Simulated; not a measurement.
**Run report: AlPH5OF, nudged elastic band**

AlPH5OF, computed with RKS BHLYP-D4/6-31G*.

It belongs to a series of runs on one base structure; here: band between the two ends. Figures and captions count atoms from 1; the log counts them from 0 in places.

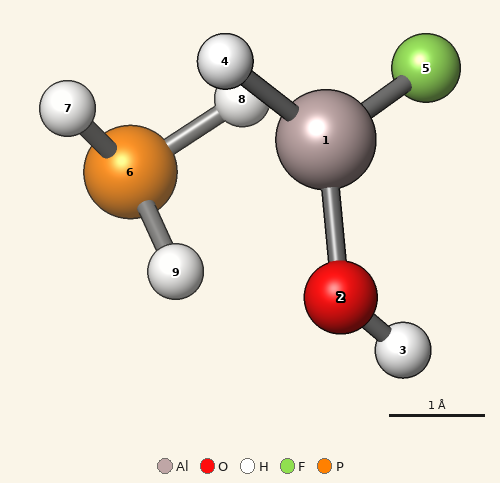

Fig. 1: The structure as given in the input (ball-and-stick view, seen at a tilt; atoms are numbered from 1 in the order of the input). Sticks mark near contacts. Bond lengths as drawn: Al–F 1.64 Å, Al–H 1.56 Å, Al–O 1.69 Å, H–O 0.95 Å and H–P 1.41 Å.

Input
```yaml
crystal:
  periodic: [false, false, false]
  atoms:
    - { symbol: Al, position_ang: [0.189936, -0.12497, 0.24052] }
    - { symbol: O, position_ang: [-0.331761, -0.78733, 1.703208] }
    - { symbol: H, position_ang: [-1.243958, -0.867056, 1.967395] }
    - { symbol: H, position_ang: [1.704425, -0.117449, -0.122245] }
    - { symbol: F, position_ang: [-0.924998, 0.405017, -0.846405] }
    - { symbol: P, position_ang: [0.249586, 3.165734, 1.408343] }
    - { symbol: H, position_ang: [1.535991, 2.727984, 1.030023] }
    - { symbol: H, position_ang: [-0.383403, 2.694535, 0.238644] }
    - { symbol: H, position_ang: [-0.039517, 2.014934, 2.172118] }
basis:
  gaussian: { orbitals: "6-31G*" }
hamiltonian:
  xc: { name: BHLYP }
  dispersion: d4
neb:
  order_check: false
  images: 7
  f_tol: 0.05
  max_iterations: 55
  final_atoms:
    - { symbol: Al, position_ang: [0.36265733, 0.55097923, 0.29137423] }
    - { symbol: O, position_ang: [-0.35480671, -0.2609391, 1.97988887] }
    - { symbol: H, position_ang: [-1.18568769, -0.68134167, 1.73072996] }
    - { symbol: H, position_ang: [1.68025327, -0.25159041, -0.0291818] }
    - { symbol: F, position_ang: [-1.02025182, 0.08426074, -0.51904956] }
    - { symbol: P, position_ang: [0.39443969, 2.77216121, 1.06427739] }
    - { symbol: H, position_ang: [1.69723727, 3.11708469, 0.65355368] }
    - { symbol: H, position_ang: [-0.26605282, 3.37371534, -0.02556387] }
    - { symbol: H, position_ang: [-0.55148753, 0.40706897, 2.64557209] }
  initial_path:
    images:
      - { positions_ang: [[0.189936, -0.12497, 0.24052], [-0.331761, -0.78733, 1.703208], [-1.243958, -0.867056, 1.967395], [1.704425, -0.117449, -0.122245], [-0.924998, 0.405017, -0.846405], [0.249586, 3.165734, 1.408343], [1.535991, 2.727984, 1.030023], [-0.383403, 2.694535, 0.238644], [-0.039517, 2.014934, 2.172118]] }
      - { positions_ang: [[0.17540919, -0.08930803, 0.17465331], [-0.25987668, -0.5987149, 1.80219679], [-1.17303008, -0.74375862, 2.06389623], [1.66339524, -0.05967738, -0.26336184], [-1.00731194, 0.29222079, -0.88170379], [0.19594999, 2.98577244, 1.26710398], [1.27261817, 2.6676868, 1.32012515], [-0.06985553, 2.83804646, 0.18963841], [-0.04099736, 1.81913144, 2.11905276]] }
      - { positions_ang: [[0.16088238, -0.05364606, 0.10878662], [-0.18799236, -0.4100998, 1.90118557], [-1.10210216, -0.62046123, 2.16039747], [1.62236548, -0.00190575, -0.40447868], [-1.08962589, 0.17942457, -0.91700258], [0.14231399, 2.80581088, 1.12586497], [1.00924533, 2.6073896, 1.61022729], [0.24369194, 2.98155791, 0.14063282], [-0.04247772, 1.62332888, 2.06598752]] }
      - { positions_ang: [[0.14635558, -0.01798409, 0.04291993], [-0.11610804, -0.22148469, 2.00017436], [-1.03117424, -0.49716385, 2.2568987], [1.58133571, 0.05586587, -0.54559553], [-1.17193983, 0.06662836, -0.95230137], [0.08867798, 2.62584932, 0.98462595], [0.7458725, 2.5470924, 1.90032944], [0.55723941, 3.12506937, 0.09162722], [-0.04395807, 1.42752632, 2.01292229]] }
      - { positions_ang: [[0.13182877, 0.01767788, -0.02294676], [-0.04422372, -0.03286959, 2.09916315], [-0.96024632, -0.37386646, 2.35339994], [1.54030595, 0.1136375, -0.68671237], [-1.25425377, -0.04616786, -0.98760015], [0.03504198, 2.44588776, 0.84338693], [0.48249967, 2.4867952, 2.19043158], [0.87078688, 3.26858082, 0.04262163], [-0.04543843, 1.23172376, 1.95985705]] }
      - { positions_ang: [[0.18953591, 0.15100322, 0.05563349], [-0.12186947, -0.08988697, 2.06934458], [-1.01660666, -0.45073527, 2.19773244], [1.57529278, 0.02233052, -0.52232972], [-1.19575328, -0.01356071, -0.8704625], [0.12489141, 2.52745612, 0.89860955], [0.78618407, 2.64436757, 1.80621211], [0.58657696, 3.29486445, 0.02557526], [-0.17195071, 1.02556006, 2.13128581]] }
      - { positions_ang: [[0.24724305, 0.28432856, 0.13421373], [-0.19951522, -0.14690435, 2.03952601], [-1.072967, -0.52760407, 2.04206495], [1.61027961, -0.06897646, -0.35794708], [-1.1372528, 0.01904644, -0.75332486], [0.21474083, 2.60902448, 0.95383216], [1.08986847, 2.80193994, 1.42199263], [0.30236703, 3.32114808, 0.00852888], [-0.29846298, 0.81939637, 2.30271457]] }
      - { positions_ang: [[0.30495019, 0.41765389, 0.21279398], [-0.27716096, -0.20392172, 2.00970744], [-1.12932735, -0.60447287, 1.88639746], [1.64526644, -0.16028344, -0.19356444], [-1.07875231, 0.05165359, -0.63618721], [0.30459026, 2.69059285, 1.00905477], [1.39355287, 2.95951232, 1.03777315], [0.01815711, 3.34743171, -0.00851749], [-0.42497526, 0.61323267, 2.47414333]] }
      - { positions_ang: [[0.36265733, 0.55097923, 0.29137423], [-0.35480671, -0.2609391, 1.97988887], [-1.18568769, -0.68134167, 1.73072996], [1.68025327, -0.25159041, -0.0291818], [-1.02025182, 0.08426074, -0.51904956], [0.39443969, 2.77216121, 1.06427739], [1.69723727, 3.11708469, 0.65355368], [-0.26605282, 3.37371534, -0.02556387], [-0.55148753, 0.40706897, 2.64557209]] }
```

Run on 1 thread of Arm Neoverse V2, 24 GiB of memory available, shared host.

Run as:
```bash
dft run input.yaml --threads 1 --pin off --max-ram 2048MiB --backend cpu --events-out ev --progress --plain --runs-dir out
```

Output
```
Engine: dft, aarch64-unknown-linux-gnu
Functional definition: BHLYP
  parameter a = 0.5
  exchange = (1 - a)*b88_x + a*exact_x
  correlation = lyp_c
786 factors; integrals over basis functions are off by at most 6.0e-4 eV
mean field evaluation 1: about -20725.5615 eV, gradient 5.5e1 eV
mean field evaluation 2: about -20723.1910 eV, gradient 6.7e1 eV
mean field evaluation 4: about -20730.6816 eV, gradient 2.2e0 eV
mean field evaluation 8: about -20730.7216 eV, gradient 5.8e-2 eV
mean field -20730.72164277 eV, -761.8399685838 hartree, gradient 7.4e-5 eV, S^2 0.000000; 0 other end points of the search recorded, 0 dependent functions left out
the calculation of the forces begins
reference -20730.72183137 eV, -761.8399755151 hartree; 25, 25 occupied and 53, 53 virtual orbitals, 786 factors
786 factors; integrals over basis functions are off by at most 5.9e-4 eV
mean field evaluation 16: about -20727.1337 eV, gradient 4.6e1 eV
mean field -20730.68258941 eV, -761.8385333993 hartree, gradient 1.7e-5 eV, S^2 0.000000; 0 other end points of the search recorded, 0 dependent functions left out
[... from here on the field's lines of each further geometry are left out, up to the last ...]
NEB iter   1: max|band force component| = 2.660e1 eV/Å  barrier→ = 9.8647 eV  barrier← = 9.8430 eV  Δτ_max = 0.1921 Å  (231 SCF iters)
NEB iter   2: max|band force component| = 1.008e1 eV/Å  barrier→ = 3.8204 eV  barrier← = 3.7987 eV  Δτ_max = 0.2000 Å  (204 SCF iters)
NEB iter   3: max|band force component| = 5.237e0 eV/Å  barrier→ = 2.0837 eV  barrier← = 2.0620 eV  Δτ_max = 0.2000 Å  (200 SCF iters)
NEB iter   4: max|band force component| = 1.823e0 eV/Å  barrier→ = 1.2921 eV  barrier← = 1.2704 eV  Δτ_max = 0.2000 Å  (196 SCF iters)
NEB iter   5: max|band force component| = 1.482e0 eV/Å  barrier→ = 0.8778 eV  barrier← = 0.8561 eV  Δτ_max = 0.2000 Å  (196 SCF iters)
NEB iter   6: max|band force component| = 1.114e0 eV/Å  barrier→ = 1.2050 eV  barrier← = 1.1833 eV  Δτ_max = 0.2000 Å  (192 SCF iters)
NEB iter   7: max|band force component| = 5.824e-1 eV/Å  barrier→ = 1.2219 eV  barrier← = 1.2002 eV  Δτ_max = 0.2000 Å  (193 SCF iters)
NEB iter   8: max|band force component| = 7.124e-1 eV/Å  barrier→ = 1.0263 eV  barrier← = 1.0046 eV  CI = image 4  Δτ_max = 0.1917 Å  (199 SCF iters)
NEB iter   9: max|band force component| = 6.669e-1 eV/Å  barrier→ = 1.2891 eV  barrier← = 1.2674 eV  CI = image 4  Δτ_max = 0.0959 Å  (194 SCF iters)
NEB iter  10: max|band force component| = 7.138e-1 eV/Å  barrier→ = 1.3004 eV  barrier← = 1.2787 eV  CI = image 4  Δτ_max = 0.1924 Å  (200 SCF iters)
NEB iter  11: max|band force component| = 6.627e-1 eV/Å  barrier→ = 1.2578 eV  barrier← = 1.2361 eV  CI = image 4  Δτ_max = 0.2000 Å  (194 SCF iters)
NEB iter  12: max|band force component| = 5.730e-1 eV/Å  barrier→ = 1.2352 eV  barrier← = 1.2135 eV  CI = image 4  Δτ_max = 0.1985 Å  (195 SCF iters)
NEB iter  13: max|band force component| = 4.333e-1 eV/Å  barrier→ = 1.2147 eV  barrier← = 1.1930 eV  CI = image 4  Δτ_max = 0.2000 Å  (199 SCF iters)
NEB iter  14: max|band force component| = 2.300e-1 eV/Å  barrier→ = 1.1941 eV  barrier← = 1.1724 eV  CI = image 4  Δτ_max = 0.0797 Å  (197 SCF iters)
NEB iter  15: max|band force component| = 1.745e-1 eV/Å  barrier→ = 1.1889 eV  barrier← = 1.1672 eV  CI = image 4  Δτ_max = 0.0452 Å  (199 SCF iters)
NEB iter  16: max|band force component| = 9.586e-2 eV/Å  barrier→ = 1.1871 eV  barrier← = 1.1654 eV  CI = image 4  Δτ_max = 0.0360 Å  (187 SCF iters)
NEB iter  17: max|band force component| = 6.587e-2 eV/Å  barrier→ = 1.1864 eV  barrier← = 1.1647 eV  CI = image 4  Δτ_max = 0.0211 Å  (202 SCF iters)
NEB iter  18: max|band force component| = 5.751e-2 eV/Å  barrier→ = 1.1861 eV  barrier← = 1.1644 eV  CI = image 4  Δτ_max = 0.0185 Å  (161 SCF iters)
the calculation of the forces begins
reference -20730.64909720 eV, -761.8373025833 hartree; 25, 25 occupied and 53, 53 virtual orbitals, 786 factors
786 factors; integrals over basis functions are off by at most 6.9e-4 eV
mean field evaluation 1120: about -20729.5086 eV, gradient 3.3e-5 eV
mean field -20729.50861089 eV, -761.7953904846 hartree, gradient 2.1e-5 eV, S^2 0.000000; 1 other end points of the search recorded, 0 dependent functions left out
the calculation of the forces begins
reference -20729.50879197 eV, -761.7953971390 hartree; 25, 25 occupied and 53, 53 virtual orbitals, 786 factors
NEB iter  19: max|band force component| = 4.764e-2 eV/Å  barrier→ = 1.1860 eV  barrier← = 1.1643 eV  CI = image 4  Δτ_max = 0.0000 Å  (336 SCF iters)
```

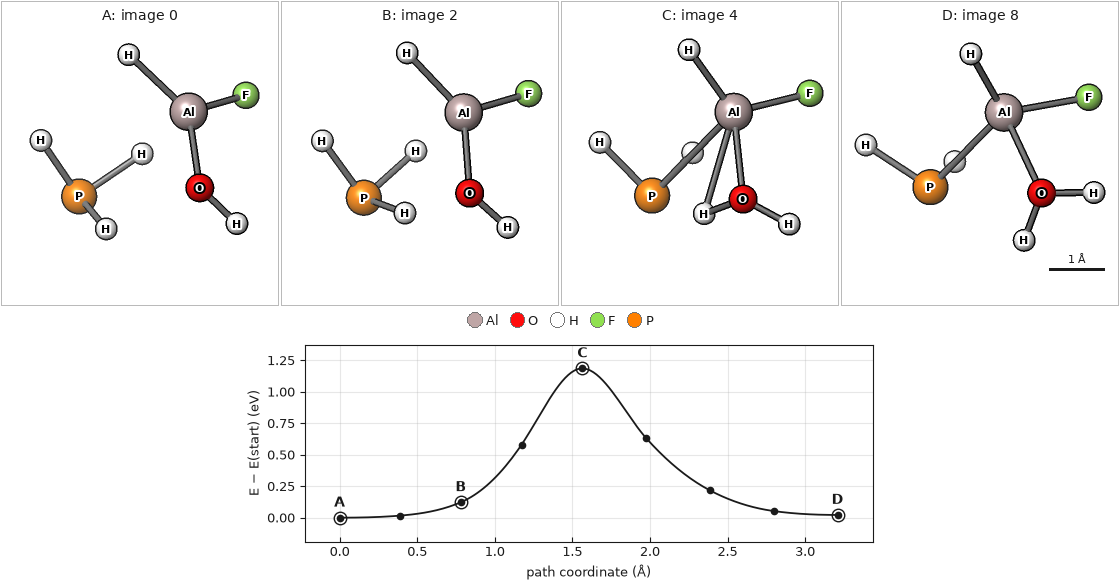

Fig. 2: Images of the last band (counted from 0; ball-and-stick, seen at a tilt) above the energy along the path; the line is a cubic interpolation that uses the forces. The highest image is number 4, 1.186 eV above the start and 1.164 eV above the end (the climbing image); the end lies 0.022 eV above the start. The path is 3.21 Å long. The band converged in 19 iterations.

```
Total energy: -20729.73446042 eV, -761.8036903016 hartree
Atom 0 at     0.385387     0.345583     0.268643 Å, force    -0.016597     0.021005     0.006236 eV/Å
Atom 1 at    -0.289379    -0.205074     1.867178 Å, force     0.014761    -0.010154     0.000307 eV/Å
Atom 2 at    -1.152340    -0.624893     1.919663 Å, force    -0.007478     0.012769    -0.001805 eV/Å
Atom 3 at     1.888910     0.056220    -0.042155 Å, force     0.001200    -0.001626    -0.001771 eV/Å
Atom 4 at    -0.760227     0.183373    -0.906664 Å, force     0.008178    -0.005622     0.009201 eV/Å
Atom 5 at     0.026718     2.667037     1.445602 Å, force     0.005505    -0.005531    -0.011422 eV/Å
Atom 6 at     1.405334     2.755996     1.179350 Å, force    -0.001937     0.002635     0.002395 eV/Å
Atom 7 at    -0.433050     2.872447     0.129929 Å, force     0.001541    -0.003647     0.007949 eV/Å
Atom 8 at    -0.315052     1.060710     1.930055 Å, force    -0.005173    -0.009830    -0.011090 eV/Å
Dipole moment:    -0.120849    -0.148685     0.221071 e Å
this run last wrote the band of iteration 19 to [file]
```

The last band as extended XYZ (Å, eV, eV/Å)
```
9
Properties=species:S:1:pos:R:3:forces:R:3 image=0 energy=-20730.92024
Al    0.1899   -0.1250    0.2405    0.0145  -0.0058  -0.0015
O    -0.3318   -0.7873    1.7032    0.0180  -0.0087   0.0204
H    -1.2440   -0.8671    1.9674   -0.0167   0.0031  -0.0098
H     1.7044   -0.1174   -0.1222   -0.0009   0.0008   0.0019
F    -0.9250    0.4050   -0.8464   -0.0162   0.0060  -0.0124
P     0.2496    3.1657    1.4083    0.0208  -0.0131  -0.0278
H     1.5360    2.7280    1.0300   -0.0230   0.0126   0.0061
H    -0.3834    2.6945    0.2386    0.0072   0.0072   0.0202
H    -0.0395    2.0149    2.1721   -0.0037  -0.0022   0.0030
9
Properties=species:S:1:pos:R:3:forces:R:3 image=1 energy=-20730.90368
Al    0.2196   -0.0887    0.2415   -0.0101  -0.0271  -0.0343
O    -0.2909   -0.6840    1.7391    0.0056  -0.0622   0.0312
H    -1.2039   -0.7193    2.0120   -0.0070  -0.0298  -0.0148
H     1.7307   -0.0740   -0.1348   -0.0012  -0.0112   0.0069
F    -0.9144    0.3466   -0.8674   -0.0002   0.0156  -0.0112
P     0.2032    3.0613    1.4695    0.0120   0.0438  -0.0055
H     1.5068    2.6735    1.0998   -0.0002   0.0147  -0.0026
H    -0.3639    2.7886    0.2078   -0.0012  -0.0041  -0.0041
H    -0.1309    1.8074    2.0239    0.0023   0.0602   0.0344
9
Properties=species:S:1:pos:R:3:forces:R:3 image=2 energy=-20730.79742
Al    0.2695    0.0190    0.2700   -0.0243  -0.2299  -0.0179
O    -0.2815   -0.5252    1.7843    0.0096  -0.2878  -0.0707
H    -1.2125   -0.6250    1.9689   -0.0119  -0.0549   0.0145
H     1.7872    0.0128   -0.0821   -0.0129   0.0239   0.0210
F    -0.8566    0.2937   -0.8971    0.0027   0.0493  -0.0279
P     0.1313    2.9095    1.5076    0.0219   0.2326   0.0115
H     1.4672    2.6364    1.1515   -0.0202  -0.0067   0.0128
H    -0.3715    2.8061    0.1936   -0.0009  -0.0475   0.0288
H    -0.1768    1.5841    1.8949    0.0360   0.3209   0.0279
9
Properties=species:S:1:pos:R:3:forces:R:3 image=3 energy=-20730.33974
Al    0.3321    0.1925    0.2916   -0.1591  -0.7058   0.1246
O    -0.2822   -0.3407    1.8262    0.1311  -0.7257  -0.2075
H    -1.1895   -0.6203    1.9268   -0.0486  -0.1212  -0.0366
H     1.8491    0.0430   -0.0509   -0.0351   0.1467   0.0373
F    -0.7936    0.2331   -0.9093    0.0220   0.1414  -0.0532
P     0.0538    2.7495    1.4976   -0.0858   0.4056   0.2560
H     1.4267    2.6790    1.1808   -0.1152  -0.2219   0.0773
H    -0.4016    2.8255    0.1618   -0.0259  -0.2881   0.1380
H    -0.2386    1.3498    1.8670    0.3166   1.3689  -0.3360
9
Properties=species:S:1:pos:R:3:forces:R:3 image=4 energy=-20729.73428
Al    0.3854    0.3456    0.2686   -0.0166   0.0210   0.0062
O    -0.2894   -0.2051    1.8672    0.0148  -0.0102   0.0003
H    -1.1523   -0.6249    1.9197   -0.0075   0.0128  -0.0018
H     1.8889    0.0562   -0.0422    0.0012  -0.0016  -0.0018
F    -0.7602    0.1834   -0.9067    0.0082  -0.0056   0.0092
P     0.0267    2.6670    1.4456    0.0055  -0.0055  -0.0114
H     1.4053    2.7560    1.1793   -0.0019   0.0026   0.0024
H    -0.4330    2.8724    0.1299    0.0015  -0.0036   0.0079
H    -0.3151    1.0607    1.9301   -0.0052  -0.0098  -0.0111
9
Properties=species:S:1:pos:R:3:forces:R:3 image=5 energy=-20730.28777
Al    0.3800    0.4500    0.2336    0.1205   0.4471  -0.1377
O    -0.3409   -0.1599    1.9153   -0.0231   0.0457   0.1171
H    -1.2146   -0.5618    1.9544   -0.0430   0.0089  -0.0001
H     1.8268   -0.0717   -0.0645   -0.0070  -0.1441   0.0015
F    -0.8304    0.1754   -0.8625   -0.0077  -0.1161   0.0820
P     0.1519    2.6286    1.3293    0.1494  -0.1621  -0.3743
H     1.5239    2.8020    1.1100    0.1316   0.3731  -0.1110
H    -0.3426    3.0152    0.0785    0.0688   0.4522  -0.1538
H    -0.3978    0.8337    2.0976   -0.3895  -0.9047   0.5762
9
Properties=species:S:1:pos:R:3:forces:R:3 image=6 energy=-20730.70357
Al    0.3634    0.4792    0.2065    0.0334   0.0743  -0.0281
O    -0.3654   -0.1822    1.9373   -0.0167  -0.0753   0.0007
H    -1.2359   -0.5908    1.9483   -0.0189  -0.1107  -0.0835
H     1.7485   -0.1983   -0.0965   -0.0259  -0.1128   0.0204
F    -0.9183    0.1468   -0.7932   -0.0223  -0.0827   0.0601
P     0.2635    2.6192    1.2095    0.0783  -0.0208  -0.1766
H     1.6199    2.9155    1.0131    0.0616   0.2574  -0.0746
H    -0.2662    3.2101    0.0539    0.0614   0.3043  -0.0478
H    -0.4533    0.7118    2.3126   -0.1508  -0.2339   0.3293
9
Properties=species:S:1:pos:R:3:forces:R:3 image=7 energy=-20730.86763
Al    0.3525    0.5057    0.2196    0.0031   0.0056   0.0211
O    -0.3510   -0.2124    1.9569   -0.0123  -0.0070  -0.0033
H    -1.1931   -0.6709    1.8722    0.0076  -0.0447  -0.0676
H     1.6892   -0.2677   -0.0872   -0.0145  -0.0251   0.0172
F    -0.9907    0.0943   -0.6711   -0.0102  -0.0194   0.0422
P     0.3290    2.6847    1.1141    0.0167   0.0307  -0.0381
H     1.6636    3.0512    0.8683    0.0205   0.0577  -0.0401
H    -0.2432    3.3543    0.0178    0.0193   0.0672  -0.0105
H    -0.4999    0.5723    2.5010   -0.0302  -0.0651   0.0792
9
Properties=species:S:1:pos:R:3:forces:R:3 image=8 energy=-20730.89854
Al    0.3627    0.5510    0.2914    0.0184  -0.0108  -0.0083
O    -0.3548   -0.2609    1.9799    0.0035   0.0130   0.0018
H    -1.1857   -0.6813    1.7307   -0.0090  -0.0055  -0.0032
H     1.6803   -0.2516   -0.0292   -0.0035   0.0080   0.0054
F    -1.0203    0.0843   -0.5191   -0.0094   0.0014  -0.0061
P     0.3944    2.7722    1.0643    0.0088   0.0055  -0.0026
H     1.6972    3.1171    0.6536   -0.0066  -0.0045   0.0012
H    -0.2661    3.3737   -0.0256   -0.0037  -0.0042   0.0037
H    -0.5515    0.4071    2.6456    0.0015  -0.0029   0.0080
```

Summary

| quantity | value |
| --- | --- |
| outcome | converged |
| highest image above the start | 1.186 eV |
| highest image above the end | 1.164 eV |
| wall time | 6.5 min |
| peak memory | 0.15 GiB |

Whether the highest image is a saddle point, and of what order, was not checked.
